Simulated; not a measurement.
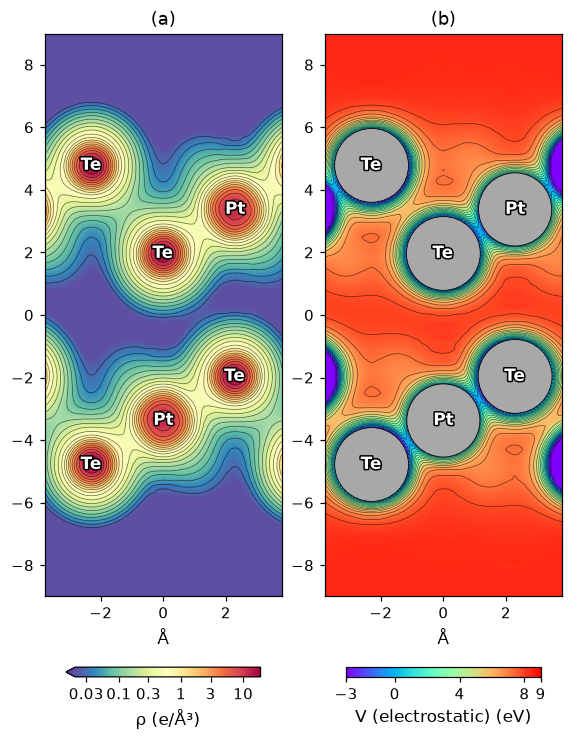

The picture shows: Te$_{2}$Pt (slab). (a) valence charge density (pseudo); (b) electrostatic potential energy of an electron on the (110) plane of the calculation cell, a cut from vacuum to vacuum. Grey discs cover the atomic cores in the potential map.

A point of a scan over the structure, not its minimum; PAW files of the earlier set (soft_1).

Computed with DFT PBE+D3(BJ), scalar-relativistic, plane waves, PAW.

```cif
data_structure
_symmetry_space_group_name_H-M 'P 1'
_symmetry_Int_Tables_number 1
_cell_length_a 3.9737
_cell_length_b 3.9737
_cell_length_c 23.1325
_cell_angle_alpha 90.000
_cell_angle_beta 90.000
_cell_angle_gamma 120.000
_cell_volume 316.34
loop_
_atom_site_label
_atom_site_type_symbol
_atom_site_fract_x
_atom_site_fract_y
_atom_site_fract_z
_atom_site_occupancy
Pt1 Pt 0.00000 0.00000 0.25540 1
Te1 Te 0.33333 0.66667 0.31628 1
Te2 Te 0.66667 0.33333 0.19453 1
Pt2 Pt 0.33333 0.66667 0.54704 1
Te3 Te 0.66667 0.33333 0.60791 1
Te4 Te 0.00000 0.00000 0.48617 1
```

Question: Read the bonding off the picture.

Answer: The plane passes through Pt and Te nuclei. Te–Pt (2.69 Å): ρ at the midpoint is about 0.49 e/Å³. The density dies away to nearly zero in the vacuum. Outside the cores the potential energy rises away from the atoms and is highest in the vacuum; its zero is arbitrary.

Timing: the PBE+D3(BJ) single point behind this (6 atoms in its input) took 6.4 s on 2 threads of AMD EPYC 9R45 (Zen 5), with a peak memory of 0.68 GiB. The command was `dft run input.yaml --threads 2 --pin off --max-ram 6144MiB --backend cpu --events-out ev --progress --plain --runs-dir out`. The host was shared, and the program was a development build.
